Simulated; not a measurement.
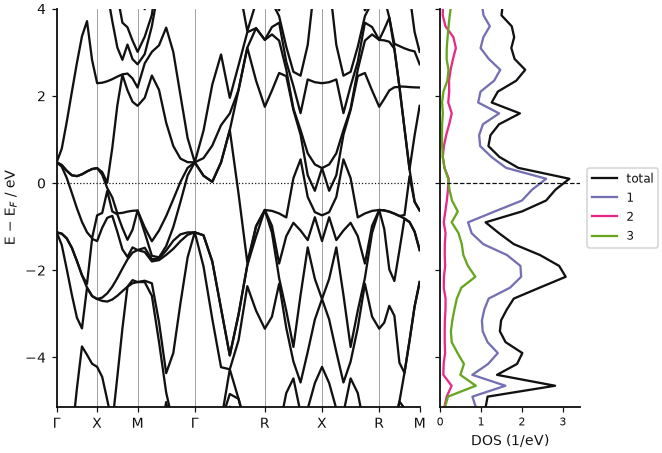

Band structure and density of states. Energies are counted from the Fermi level. The path runs straight from each named point to the next. The partial curves are projected on Löwdin-orthogonalised atomic shells.

The material is ZnAs₃N, space group Pm-3m, 5 atoms in the cell, a structure borrowed from another compound; a = 4.17 Å, b = 4.17 Å, c = 4.17 Å, α = 90.00°, β = 90.00°, γ = 90.00°.

Computed with an electronic-structure code: DFT with r2SCAN, PAW plane waves, no spin polarisation, 8×8×8 k mesh, 500 eV cutoff.

Question: Assign each number in the legend. The candidates: As, N, Zn.

Answer: 1 is As; 2 is Zn; 3 is N.

Question: Is there a gap at the Fermi level?

Answer: A metal: bands cross the Fermi level along this path.

The structure was built from a prototype or by substitution, so it need not be a known phase. The cell is at 15 GPa in this functional.

The run behind this (5 atoms in its input) took 50 s on one thread (processor not recorded). The program was a development build.
